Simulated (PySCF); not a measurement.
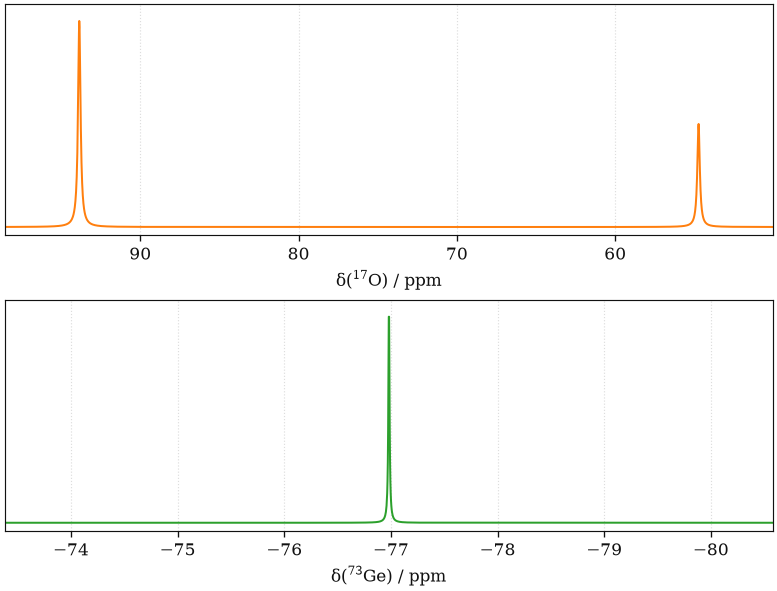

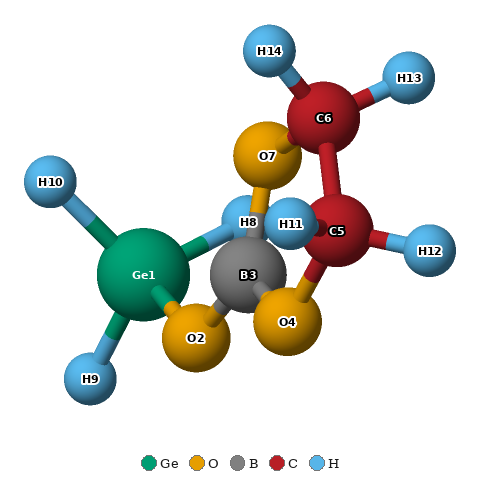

Spectrum and numbered structure of C₂H₇BGeO₃, SMILES [GeH3][O]B1OCCO1, singlet. GIAO shifts, PBE0/pcSseg-1 (IEF-PCM acetonitrile) in PySCF 2.14.0, at a PBE0-D3(BJ)/def2-SVP geometry (no frequency check), against H₂O for ¹⁷O and GeMe₄ for ⁷³Ge computed at the same level (¹⁷O: a single water molecule, while the usual scale starts at liquid water and gives values some tens of ppm lower). fully decoupled, line heights follow the number of nuclei, widths are arbitrary (no quadrupolar broadening); values of one conformer, averaged over methyl-type rotors and exact or near symmetry; other conformers aren't averaged in.

**Which atoms give which ¹⁷O line?**

| δ (ppm) | nuclei | atoms |
| --- | --- | --- |
| 93.9 | 2 | O4, O7 |
| 54.7 | 1 | O2 |

**Where does the ⁷³Ge line lie?**

At −77.0 ppm (Ge1).

Note: relativity, spin-orbit coupling included, is left out, which matters for Ge nuclei and their neighbours.

Cost: the PBE0/pcSseg-1 NMR shielding run behind this (14 atoms in its input) took 44 s of wall time on one thread of Arm Neoverse N1, with a peak memory of 0.93 GiB. The host was shared with other jobs, which can slow a run.
